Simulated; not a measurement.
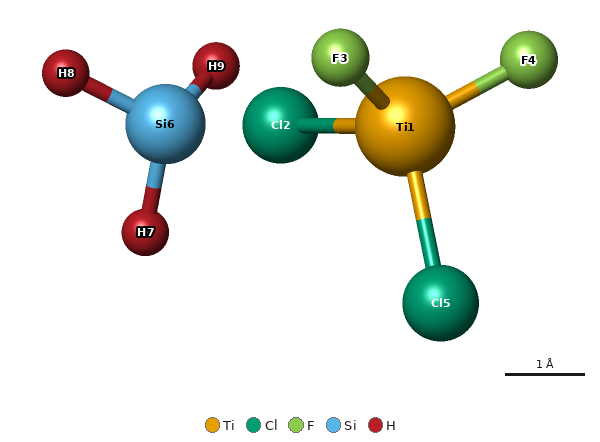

*The input geometry (ball-and-stick view, seen at a tilt; atoms are numbered from 1 in the order of the input). Sticks mark near contacts.*

Bond lengths as drawn: Cl–Ti 2.37 to 2.62 Å, F–Ti 1.83 Å and H–Si 1.46 Å.

## TiSiH3Cl2F2: geometry relaxation

System: TiSiH3Cl2F2, multiplicity 2.
Method: UKS PBE/def2-SVP.

The input holds or restrains some coordinates. It belongs to a series of runs on one base structure; here: pulled along the bonds that form and break, towards end A. Figures and captions count atoms from 1; the log counts them from 0 in places.

## The input
```yaml
crystal:
  periodic: [false, false, false]
  atoms:
    - { symbol: Ti, position_ang: [0.0, 0.0, 0.0] }
    - { symbol: Cl, position_ang: [0.0, 0.0, 2.62] }
    - { symbol: F, position_ang: [1.7257, 0.0, -0.6094] }
    - { symbol: F, position_ang: [-0.8619, 1.4933, -0.6094] }
    - { symbol: Cl, position_ang: [-1.1163, -1.9339, -0.7892] }
    - { symbol: Si, position_ang: [0.0, 0.0, 5.05] }
    - { symbol: H, position_ang: [-0.7436, -1.1581, 5.5374] }
    - { symbol: H, position_ang: [1.3747, -0.0649, 5.5374] }
    - { symbol: H, position_ang: [-0.6311, 1.223, 5.5374] }
magnetization:
  spin_polarized: true
  initial_magnetization: 1
basis:
  gaussian: { orbitals: def2-SVP }
hamiltonian:
  xc: pbe
relax:
  f_tol: 0.15
  max_steps: 25
  restrain:
    - { distance: [1, 5], at: 3.33, k: 30.0 }
    - { distance: [0, 1], at: 2.37, k: 30.0 }
```

Run on 4 threads of Arm Neoverse V1, 24 GiB of memory available, shared host.

Command:
```bash
dft run input.yaml --threads 4 --pin off --max-ram 5120MiB --backend cpu --events-out ev --progress --plain --runs-dir out
```

## Output
```
The last accepted step is kept in [file] (removed where the run ends without a failure and the disk answers)
Engine: dft, aarch64-unknown-linux-gnu
Functional definition: PBE
  parameter kappa = 0.804
  parameter beta = 0.06672455060314922
  exchange = pbe_x(kappa = kappa, mu = beta*pi^2/3)
  correlation = pbe_c(beta = beta)
1436 factors; their error is unknown
mean field evaluation 1: about -61478.5343 eV, gradient 3.6e1 eV
mean field evaluation 2: about -61252.5870 eV, gradient 2.7e2 eV
mean field evaluation 4: about -61448.5299 eV, gradient 9.3e1 eV
mean field evaluation 8: about -61483.5100 eV, gradient 2.6e-2 eV
mean field evaluation 16: about -61483.4269 eV, gradient 1.4e-5 eV
mean field evaluation 32: about -61483.2755 eV, gradient 1.8e0 eV
mean field -61483.42688175 eV, -2259.4742629407 hartree, gradient 1.4e-5 eV, S^2 0.755574; 8 other end points of the search recorded, 0 dependent functions left out
the calculation of the forces begins
reference -61483.42698112 eV, -2259.4742665926 hartree; 46, 45 occupied and 82, 83 virtual orbitals, 1436 factors
relax step   1: F+E_penalty+E_count = -61483.42688175 eV  Δ(F+E_penalty+E_count) = +0.000e0 eV  max|allowed force component| = 1.935e0 eV/Å  E_restraint = 13.08750000 eV  max|allowed force component, restraints' pulls added| = 3.391e1 eV/Å  Δτ_max = 0.0000 Å  (192 SCF iters, accepted)
  distance Cl 1 - Si 5 = 2.4300 Å
  distance Ti 0 - Cl 1 = 2.6200 Å
these checks for a lower state are left out or cut short: starts, cluster_reference, orbital_swaps, neighbouring_geometries, increment
1436 factors; their error is unknown
mean field -61483.40277782 eV, -2259.4733771375 hartree, gradient 1.7e-5 eV, S^2 0.757197; 0 other end points of the search recorded, 0 dependent functions left out
the calculation of the forces begins
reference -61483.40287837 eV, -2259.4733808327 hartree; 46, 45 occupied and 82, 83 virtual orbitals, 1436 factors
relax step   2: F+E_penalty+E_count = -61483.40277782 eV  Δ(F+E_penalty+E_count) = +2.410e-2 eV  max|allowed force component| = 1.713e0 eV/Å  E_restraint = 4.63958681 eV  max|allowed force component, restraints' pulls added| = 1.889e1 eV/Å  Δτ_max = 0.1949 Å  (54 SCF iters, accepted)
  distance Cl 1 - Si 5 = 2.7769 Å
  distance Ti 0 - Cl 1 = 2.4285 Å
these checks for a lower state are left out or cut short: starts, cluster_reference, orbital_swaps, neighbouring_geometries, increment
1436 factors; their error is unknown
mean field evaluation 64: about -61483.3609 eV, gradient 6.2e0 eV
mean field -61483.64759287 eV, -2259.4823739248 hartree, gradient 2.4e-5 eV, S^2 0.755021; 0 other end points of the search recorded, 0 dependent functions left out
the calculation of the forces begins
reference -61483.64769522 eV, -2259.4823776860 hartree; 46, 45 occupied and 82, 83 virtual orbitals, 1436 factors
relax step   3: F+E_penalty+E_count = -61483.64759287 eV  Δ(F+E_penalty+E_count) = -2.448e-1 eV  max|allowed force component| = 9.473e-1 eV/Å  E_restraint = 0.55826588 eV  max|allowed force component, restraints' pulls added| = 4.480e0 eV/Å  Δτ_max = 0.1949 Å  (50 SCF iters, accepted)
  distance Cl 1 - Si 5 = 3.1543 Å
  distance Ti 0 - Cl 1 = 2.2903 Å
these checks for a lower state are left out or cut short: starts, cluster_reference, orbital_swaps, neighbouring_geometries, increment
1436 factors; their error is unknown
mean field -61483.74632508 eV, -2259.4860022665 hartree, gradient 1.2e-5 eV, S^2 0.754599; 0 other end points of the search recorded, 0 dependent functions left out
the calculation of the forces begins
reference -61483.74642909 eV, -2259.4860060887 hartree; 46, 45 occupied and 82, 83 virtual orbitals, 1436 factors
relax step   4: F+E_penalty+E_count = -61483.74632508 eV  Δ(F+E_penalty+E_count) = -9.873e-2 eV  max|allowed force component| = 1.065e0 eV/Å  E_restraint = 0.04227599 eV  max|allowed force component, restraints' pulls added| = 8.171e-1 eV/Å  Δτ_max = 0.1944 Å  (47 SCF iters, accepted)
  distance Cl 1 - Si 5 = 3.3256 Å
  distance Ti 0 - Cl 1 = 2.3171 Å
these checks for a lower state are left out or cut short: starts, cluster_reference, orbital_swaps, neighbouring_geometries, increment
1436 factors; their error is unknown
mean field -61483.77928181 eV, -2259.4872134041 hartree, gradient 1.5e-5 eV, S^2 0.753040; 0 other end points of the search recorded, 0 dependent functions left out
the calculation of the forces begins
reference -61483.77938726 eV, -2259.4872172794 hartree; 46, 45 occupied and 82, 83 virtual orbitals, 1436 factors
relax step   5: F+E_penalty+E_count = -61483.77928181 eV  Δ(F+E_penalty+E_count) = -3.296e-2 eV  max|allowed force component| = 1.739e0 eV/Å  E_restraint = 0.01138927 eV  max|allowed force component, restraints' pulls added| = 9.233e-1 eV/Å  Δτ_max = 0.1907 Å  (41 SCF iters, accepted)
  distance Cl 1 - Si 5 = 3.3343 Å
  distance Ti 0 - Cl 1 = 2.3428 Å
these checks for a lower state are left out or cut short: starts, cluster_reference, orbital_swaps, neighbouring_geometries, increment
1436 factors; their error is unknown
mean field evaluation 96: about -61483.8415 eV, gradient 1.5e-5 eV
mean field -61483.84149801 eV, -2259.4894998071 hartree, gradient 1.5e-5 eV, S^2 0.753170; 0 other end points of the search recorded, 0 dependent functions left out
the calculation of the forces begins
reference -61483.84160330 eV, -2259.4895036766 hartree; 46, 45 occupied and 82, 83 virtual orbitals, 1436 factors
relax step   6: F+E_penalty+E_count = -61483.84149801 eV  Δ(F+E_penalty+E_count) = -6.222e-2 eV  max|allowed force component| = 1.283e0 eV/Å  E_restraint = 0.02846925 eV  max|allowed force component, restraints' pulls added| = 8.171e-2 eV/Å  Δτ_max = 0.0692 Å  (42 SCF iters, accepted)
  distance Cl 1 - Si 5 = 3.3282 Å
  distance Ti 0 - Cl 1 = 2.3265 Å
1436 factors; their error is unknown
mean field evaluation 128: about -61483.2100 eV, gradient 3.4e0 eV
```

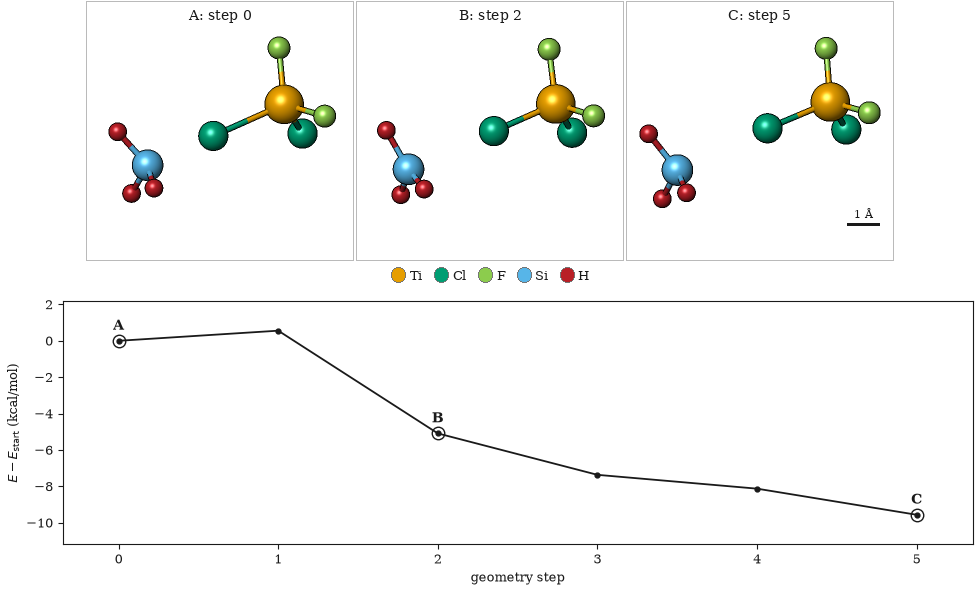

*Frames of the restrained relaxation (ball-and-stick view, seen at a tilt) above the curves, on which the letters mark them (the first geometry is step 0 here and step 1 in the log).*

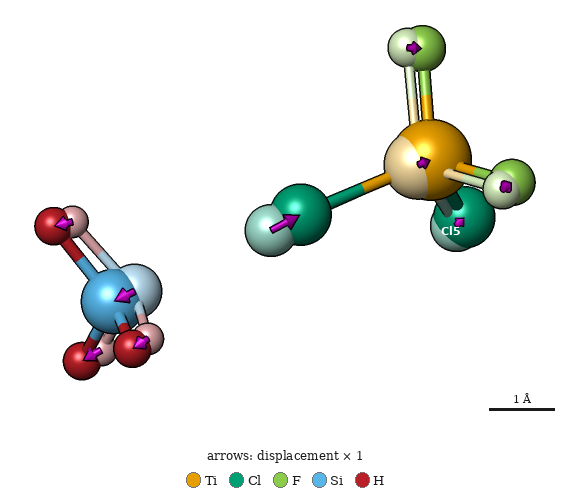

*Start (faint) and end (solid) with the displacements as pink arrows, at true length (ball-and-stick view, seen at a tilt). The two geometries are laid on each other by the best rigid fit.*

The largest move after the best rigid fit is that of Cl2, 0.53 Å. Largest moves by element: Cl 0.53 Å, Si 0.38 Å, H 0.35 Å, F 0.25 Å, Ti 0.23 Å. Among the contacts that change: Ti1–Cl2 2.620 → 2.326 Å, Ti1–Cl5 2.368 → 2.189 Å, Ti1–F3 1.830 → 1.734 Å, Si6–H7 1.460 → 1.503 Å. Among the angles that change: H7–Si6–H8 109.4° → 112.2°. Over 5 geometry steps the energy falls by 9.56 kcal/mol. Largest force component: 1.9 eV/Å at the start, 1.3 eV/Å at the end. (Atoms are counted from 1 in the order of the input.)

```
mean field -61483.84149801 eV, -2259.4894998071 hartree, gradient 1.5e-5 eV, S^2 0.753170; 5 other end points of the search recorded, 0 dependent functions left out
the calculation of the forces begins
reference -61483.84160330 eV, -2259.4895036766 hartree; 46, 45 occupied and 82, 83 virtual orbitals, 1436 factors
Total energy: -61483.84160330 eV, -2259.4895036766 hartree
Atom 0 at    -0.009284    -0.016581    -0.226573 Å, force    -0.020763    -0.035041     1.283464 eV/Å
Atom 1 at     0.038009     0.066565     2.097932 Å, force    -0.021129    -0.037310    -1.222627 eV/Å
Atom 2 at     1.616233    -0.020190    -0.831085 Å, force     0.048334    -0.004773    -0.015618 eV/Å
Atom 3 at    -0.824745     1.389273    -0.831855 Å, force    -0.028250     0.039309    -0.015636 eV/Å
Atom 4 at    -1.046950    -1.814075    -0.920764 Å, force     0.024469     0.042421     0.021206 eV/Å
Atom 5 at    -0.008623    -0.015449     5.424798 Å, force    -0.000860    -0.001359    -0.075321 eV/Å
Atom 6 at    -0.783927    -1.222177     5.874433 Å, force     0.005254     0.008298     0.009543 eV/Å
Atom 7 at     1.433452    -0.078140     5.845018 Å, force    -0.014443     0.001365     0.007559 eV/Å
Atom 8 at    -0.666663     1.270174     5.842295 Å, force     0.007387    -0.012910     0.007429 eV/Å
Dipole moment:     0.000385     0.000610     0.104947 e Å
```

## Trajectory as extended XYZ (Å, eV, eV/Å), 6 frames, from step=1 to step=6
```
9
Properties=species:S:1:pos:R:3:forces:R:3 step=1 energy=-61483.42688
Ti    0.0000    0.0000    0.0000    0.1630   0.2413  -1.9348
Cl    0.0000    0.0000    2.6200    0.0525   0.0920   0.5926
F     1.7257    0.0000   -0.6094   -1.8716  -0.0380   0.8702
F    -0.8619    1.4933   -0.6094    0.8911  -1.6207   0.8631
Cl   -1.1163   -1.9339   -0.7892    0.7912   1.3712   0.6813
Si    0.0000    0.0000    5.0500   -0.0331  -0.0578  -1.0680
H    -0.7436   -1.1581    5.5374   -0.4257  -0.6626   0.0139
H     1.3747   -0.0649    5.5374    0.7935  -0.0334  -0.0084
H    -0.6311    1.2230    5.5374   -0.3609   0.7078  -0.0098
9
Properties=species:S:1:pos:R:3:forces:R:3 step=2 energy=-61483.40278
Ti   -0.0009   -0.0019   -0.0034    0.0725   0.0931  -0.9455
Cl    0.0007    0.0012    2.4251    0.0502   0.0878  -0.5469
F     1.7095   -0.0005   -0.6009   -1.7128  -0.0228   0.6836
F    -0.8543    1.4791   -0.6009    0.8274  -1.4791   0.6779
Cl   -1.1071   -1.9179   -0.7811    0.7817   1.3542   0.5720
Si   -0.0003   -0.0005    5.2020   -0.0157  -0.0274  -1.2746
H    -0.7544   -1.1749    5.5447   -0.6213  -0.9674   0.2915
H     1.3945   -0.0658    5.5443    1.1390  -0.0519   0.2716
H    -0.6402    1.2406    5.5443   -0.5210   1.0135   0.2704
9
Properties=species:S:1:pos:R:3:forces:R:3 step=3 energy=-61483.64759
Ti   -0.0085   -0.0155   -0.0599   -0.0031  -0.0194   0.0838
Cl    0.0025    0.0043    2.2303    0.0147   0.0251  -0.7201
F     1.6817   -0.0002   -0.5942   -0.9473  -0.0299   0.2266
F    -0.8403    1.4554   -0.5943    0.4437  -0.8276   0.2239
Cl   -1.0869   -1.8831   -0.7716    0.5013   0.8678   0.2657
Si   -0.0007   -0.0012    5.3846    0.0037   0.0065  -0.7898
H    -0.7750   -1.2070    5.5605   -0.5022  -0.7823   0.2449
H     1.4321   -0.0675    5.5594    0.9057  -0.0441   0.2329
H    -0.6573    1.2740    5.5594   -0.4163   0.8039   0.2322
9
Properties=species:S:1:pos:R:3:forces:R:3 step=4 energy=-61483.74633
Ti    0.0019    0.0027   -0.1303    0.1283   0.2203   0.7699
Cl    0.0238    0.0412    2.1864    0.0303   0.0522  -1.0649
F     1.6278   -0.0444   -0.7755   -0.2852   0.0759   0.1907
F    -0.8515    1.3871   -0.7759    0.2076  -0.2080   0.1903
Cl   -1.0290   -1.7828   -0.8274   -0.0746  -0.1292  -0.0137
Si   -0.0070   -0.0122    5.5114    0.0016   0.0029  -0.5998
H    -0.7998   -1.2467    5.6995   -0.1173  -0.1831   0.1811
H     1.4600   -0.0793    5.6932    0.2067  -0.0130   0.1734
H    -0.6788    1.2938    5.6928   -0.0974   0.1820   0.1729
9
Properties=species:S:1:pos:R:3:forces:R:3 step=5 energy=-61483.77928
Ti   -0.0310   -0.0544   -0.2802    0.3175   0.5518   1.7387
Cl    0.0230    0.0402    2.0600   -0.0796  -0.1383  -1.3301
F     1.6368    0.0029   -0.7749   -0.1934  -0.1045  -0.1157
F    -0.8150    1.4187   -0.7755    0.0065  -0.2203  -0.1154
Cl   -1.0639   -1.8435   -0.9682   -0.0506  -0.0876  -0.1098
Si   -0.0020   -0.0036    5.3940   -0.0132  -0.0235   0.3575
H    -0.7820   -1.2181    5.8872    0.1596   0.2485  -0.1515
H     1.4445   -0.0679    5.8666   -0.2671   0.0107  -0.1373
H    -0.6629    1.2851    5.8652    0.1201  -0.2367  -0.1364
9
Properties=species:S:1:pos:R:3:forces:R:3 step=6 energy=-61483.84150
Ti   -0.0093   -0.0166   -0.2266   -0.0208  -0.0350   1.2835
Cl    0.0380    0.0666    2.0979   -0.0211  -0.0373  -1.2226
F     1.6162   -0.0202   -0.8311    0.0483  -0.0048  -0.0156
F    -0.8247    1.3893   -0.8319   -0.0283   0.0393  -0.0156
Cl   -1.0470   -1.8141   -0.9208    0.0245   0.0424   0.0212
Si   -0.0086   -0.0154    5.4248   -0.0009  -0.0014  -0.0753
H    -0.7839   -1.2222    5.8744    0.0053   0.0083   0.0095
H     1.4335   -0.0781    5.8450   -0.0144   0.0014   0.0076
H    -0.6667    1.2702    5.8423    0.0074  -0.0129   0.0074
```

## Summary

```json
{"quantity": "outcome", "value": "converged under the restraints of the input"}
{"quantity": "total energy", "value": "−61483.8416 eV"}
{"quantity": "mean-field energy", "value": "−61483.8416 eV"}
{"quantity": "⟨S²⟩", "value": "0.753"}
{"quantity": "largest force (length of the vector) at the end, held atoms and coordinates included", "value": "1.284 eV/Å"}
{"quantity": "wall time", "value": "30 s (CPU time 1.9 min)"}
{"quantity": "peak memory", "value": "0.28 GiB"}
```
